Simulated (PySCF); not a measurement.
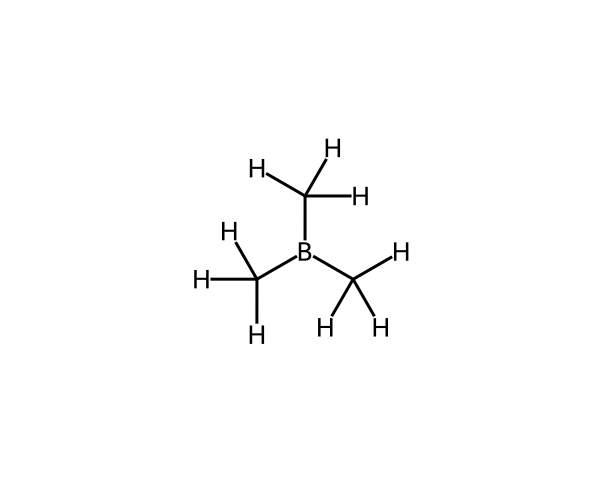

Skeletal drawing of a molecule.

Write the SMILES.

CB(C)C

Give the formula, hydrogens included.

C3H9B.

More results for the same structure follow; atom numbers are the same in all pictures, views and colours differ. The computed structure is the end point of a PBE0-D3(BJ)/def2-SVP optimisation. No frequency run is at hand to confirm it as a minimum.

## Shape

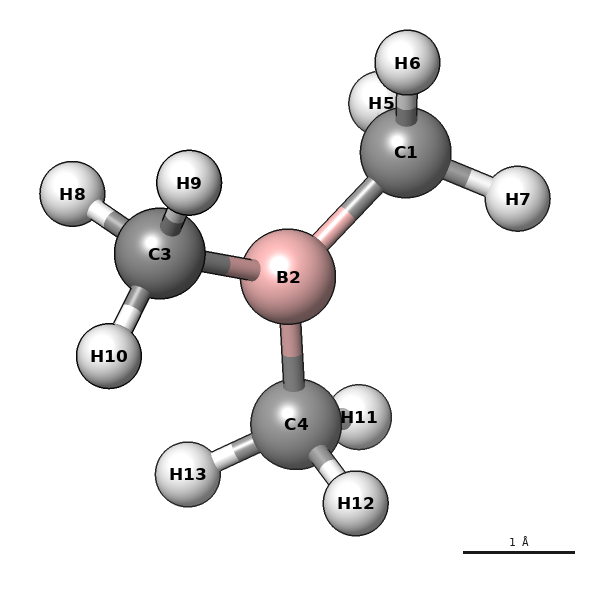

No frequency run is at hand to confirm it as a minimum.

What are the angles B2–C1–H5, B2–C1–H6, B2–C1–H7, C1–B2–C3, C1–B2–C4, C3–B2–C4, B2–C3–H8, B2–C3–H9, B2–C3–H10, B2–C4–H11, B2–C4–H12, B2–C4–H13?

```csv
angle,degrees
B2–C1–H5,107.3
B2–C1–H6,115.6
B2–C1–H7,111.6
C1–B2–C3,120.9
C1–B2–C4,119.4
C3–B2–C4,119.7
B2–C3–H8,105.3
B2–C3–H9,114.3
B2–C3–H10,114.5
B2–C4–H11,115.0
B2–C4–H12,105.5
B2–C4–H13,113.7
```

## Charges

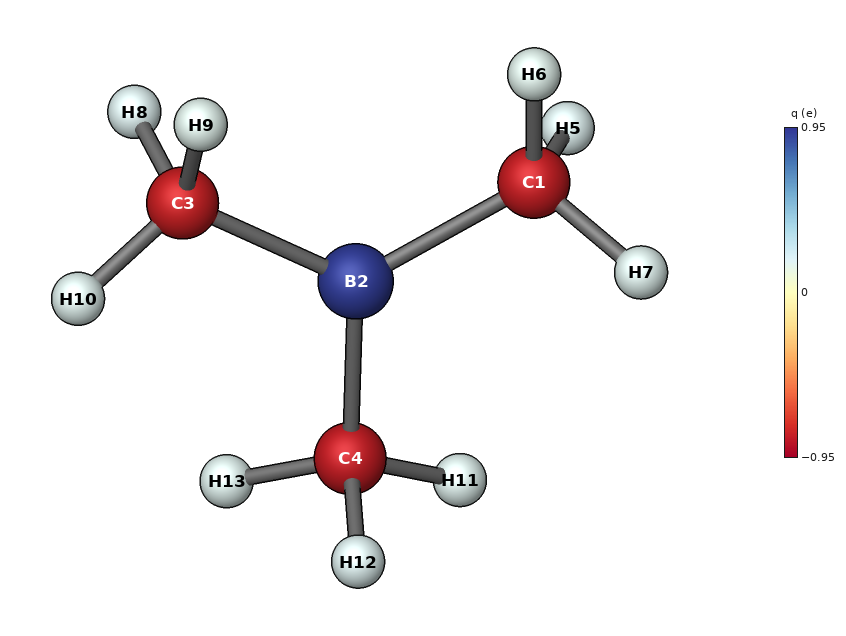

Atoms are coloured by their ESP-fitted charges. No frequency run is at hand to confirm it as a minimum. Method: PBE0/pcSseg-1 in chloroform (IEF-PCM) (PySCF 2.14.0).

Which atom carries the highest charge (most positive or least negative)?

B2 (0.92 e).

And the lowest?

C4 (−0.82 e).

Give the ESP-fitted charges atom by atom.

```json
{"atom": "C1", "value (e)": "−0.81"}
{"atom": "B2", "value (e)": "0.92"}
{"atom": "C3", "value (e)": "−0.80"}
{"atom": "C4", "value (e)": "−0.82"}
{"atom": "H5", "value (e)": "0.17"}
{"atom": "H6", "value (e)": "0.16"}
{"atom": "H7", "value (e)": "0.17"}
{"atom": "H8", "value (e)": "0.17"}
{"atom": "H9", "value (e)": "0.16"}
{"atom": "H10", "value (e)": "0.16"}
{"atom": "H11", "value (e)": "0.17"}
{"atom": "H12", "value (e)": "0.18"}
{"atom": "H13", "value (e)": "0.17"}
```

## NMR shielding

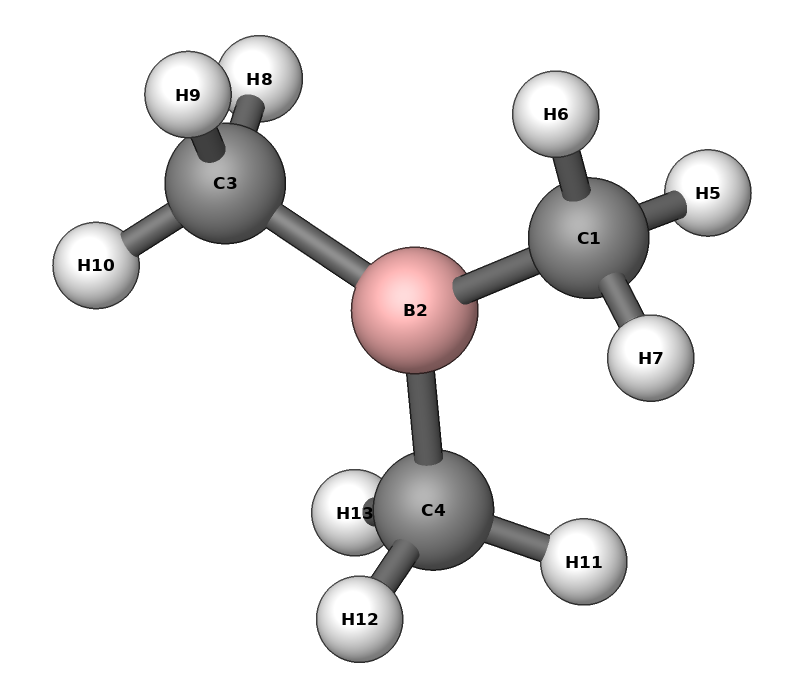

No frequency run is at hand to confirm it as a minimum. Properties computed with GIAO PBE0/pcSseg-1 NMR shielding, non-relativistic, IEF-PCM tetrahydrofuran (PySCF 2.14.0). Principal shieldings σ11 ≤ σ22 ≤ σ33, span Ω = σ33 − σ11, skew κ = 3(σiso − σ22)/Ω.

Give the shielding tensors of the C atoms.

```tsv
atom	σ11	σ22	σ33	σiso	Ω	κ
C1	150.8	170.8	185.9	169.1	35.1	−0.14
C3	150.9	167.7	185.1	167.9	34.2	0.02
C4	150.9	170.6	185.1	168.9	34.2	−0.15
```

Shieldings and span in ppm.

## Levels of theory compared

No frequency run is at hand to confirm it as a minimum. Program: PySCF 2.14.0.

Tabulate dipole (D), HOMO–LUMO gap (eV) at these levels: BHandHLYP/aug-pcX-1 (pcseg-1 on H); CAM-B3LYP/def2-SVPD; CAM-B3LYP/def2-SVPD in chloroform (IEF-PCM); CAM-B3LYP/def2-SVPD in tetrahydrofuran (IEF-PCM); PBE0/pcSseg-1 in chloroform (IEF-PCM); PBE0/pcSseg-1 in tetrahydrofuran (IEF-PCM); WP04/pcSseg-1 in chloroform (IEF-PCM); ωB97X-D/pcSseg-1 in chloroform (IEF-PCM).

| level | dipole (D) | HOMO–LUMO gap (eV) |
| --- | --- | --- |
| BHandHLYP/aug-pcX-1 (pcseg-1 on H) | 0.06 | 10.21 |
| CAM-B3LYP/def2-SVPD | 0.07 | 10.86 |
| CAM-B3LYP/def2-SVPD in chloroform (IEF-PCM) | 0.09 | 10.88 |
| CAM-B3LYP/def2-SVPD in tetrahydrofuran (IEF-PCM) | 0.10 | 10.88 |
| PBE0/pcSseg-1 in chloroform (IEF-PCM) | 0.12 | 8.38 |
| PBE0/pcSseg-1 in tetrahydrofuran (IEF-PCM) | 0.12 | 8.38 |
| WP04/pcSseg-1 in chloroform (IEF-PCM) | 0.10 | 7.67 |
| ωB97X-D/pcSseg-1 in chloroform (IEF-PCM) | 0.11 | 12.21 |

## Excitation

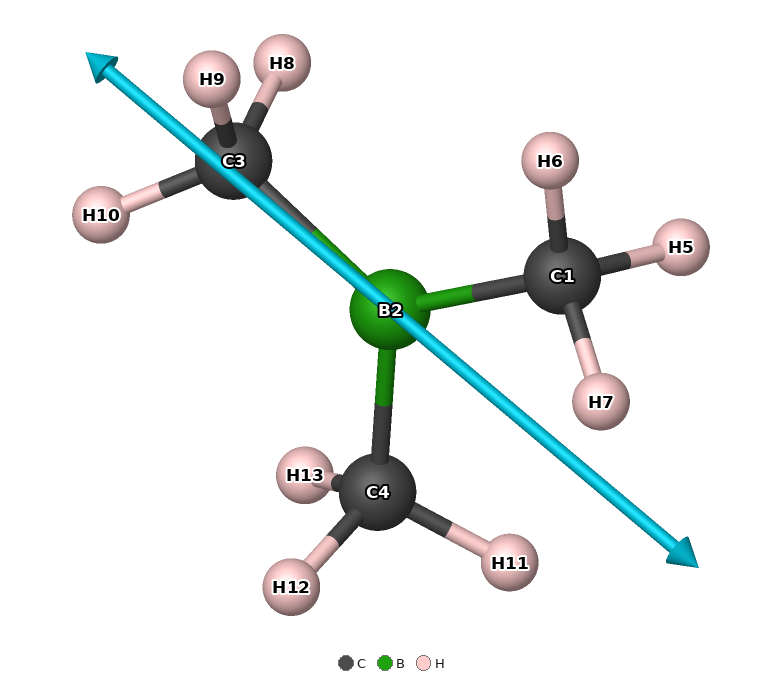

The double arrow shows the direction of the transition dipole to excited singlet state 3 (its length means nothing). No frequency run is at hand to confirm it as a minimum. Method: TDDFT CAM-B3LYP/def2-SVPD, vertical, IEF-PCM chloroform (non-equilibrium linear response), core orbitals frozen in the response (PySCF 2.14.0).

Where does the transition lie, and how strong is it?

7.97 eV (156 nm), oscillator strength 0.083, mainly HOMO → LUMO (weight 0.79); transition dipole 1.66 D.

Timing: 9 timed runs behind this (inputs of 13 atoms) needed 6.1 to 15 s of wall time each (median 8.4 s), on one thread of Arm Neoverse V1. For example: PBE0/pcSseg-1 NMR shielding (2 runs), 6.1 to 7.3 s each; WP04/pcSseg-1 NMR shielding, 6.7 s; wB97X-D/pcSseg-1 NMR shielding, 8.4 s; TDDFT CAM-B3LYP/def2-SVPD (3 runs), 13 to 15 s each; PBE0-D3(BJ)/def2-SVP geometry optimisation, 14 s. This isn't a like-for-like benchmark. The hosts were shared with other jobs.
